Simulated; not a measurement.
# Ga₂S₂ bilayer: electron bands

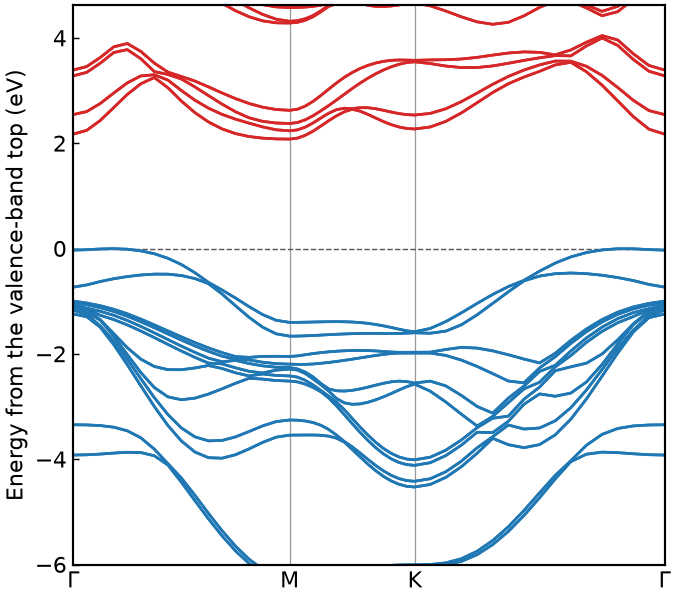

Ga₂S₂ bilayer; a = 3.591 Å in the plane. The plot shows bands computed with PBE and spin–orbit coupling (a plane-wave cutoff of 420 eV and 12 × 12 × 1 k-points). Zero is the top of the valence band.

On the lines shown, the highest filled state is between Γ and M (about 19 % of the way from Γ), the lowest empty one at M. The gap between them is 2.08 eV and indirect; the smallest vertical gap is 2.20 eV, at Γ. Another maximum, between Γ and K (about 19 % of the way from Γ), lies only 2 meV lower. PBE as a rule gives too small a gap, so the measured one is probably larger.

| point | highest filled (eV) | lowest empty (eV) | difference (eV) |
| --- | --- | --- | --- |
| Γ | −0.03 | 2.18 | 2.20 |
| M | −1.40 | 2.08 | 3.48 |
| K | −1.58 | 2.27 | 3.85 |

The run (SCF and bands, PBE, spin-orbit, GaS, 8 atoms, k-mesh 12×12×1, cutoff 420 eV) took 46 s on 4 threads of AMD EPYC 9R45 (Zen 5), shared host.
